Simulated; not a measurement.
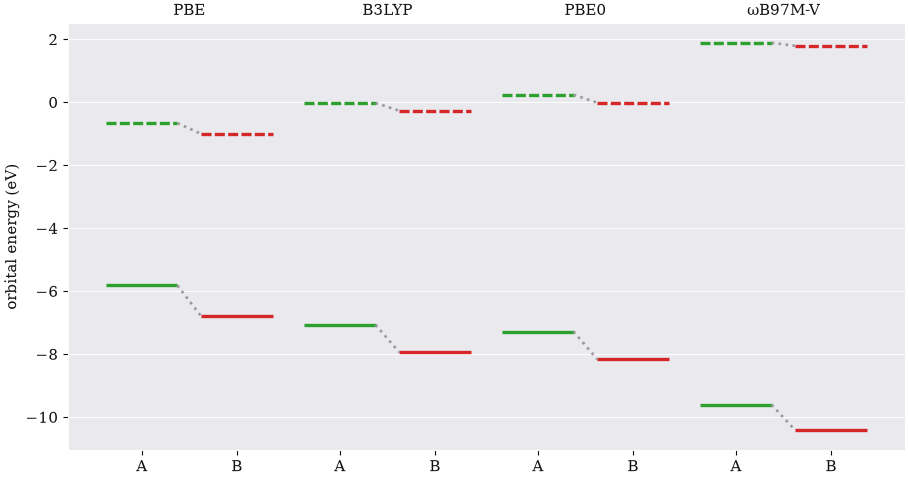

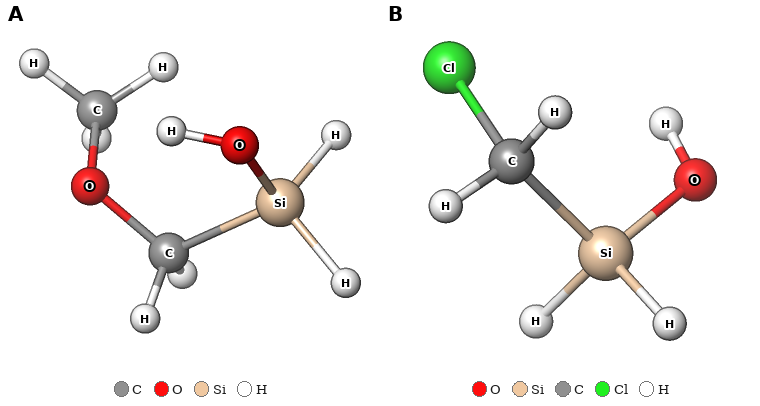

One change: A, C₂H₈O₂Si (SMILES COC[SiH2]O), becomes B, CH₅ClOSi (SMILES O[SiH2]CCl). CH₃O (bound through O) on C is replaced by Cl. HOMO (solid) and LUMO (dashed) computed in def2-TZVPP at PBE0-D4/def2-TZVP geometries, both minima by their frequencies, gas phase. Empty levels above zero depend strongly on the basis.

What does the change do to HOMO and LUMO?

Answer. PBE: the HOMO falls by 0.98 eV, the LUMO falls by 0.34 eV, and the separation goes from 5.15 to 5.80 eV. B3LYP: the HOMO falls by 0.87 eV, the LUMO falls by 0.25 eV, and the separation goes from 7.05 to 7.67 eV. PBE0: the HOMO falls by 0.89 eV, the LUMO falls by 0.25 eV, and the separation goes from 7.52 to 8.15 eV. ωB97M-V: the HOMO falls by 0.82 eV, the LUMO falls by 0.10 eV, and the separation goes from 11.50 to 12.21 eV.

Do the functionals agree on the effect?

Answer. They agree on the direction for both levels; the HOMO shift lies between −0.98 and −0.82 eV and the LUMO shift between −0.34 and −0.10 eV, while the separations themselves differ by up to 6.4 eV between functionals.

Known limits of this run: one conformer of each flexible molecule.
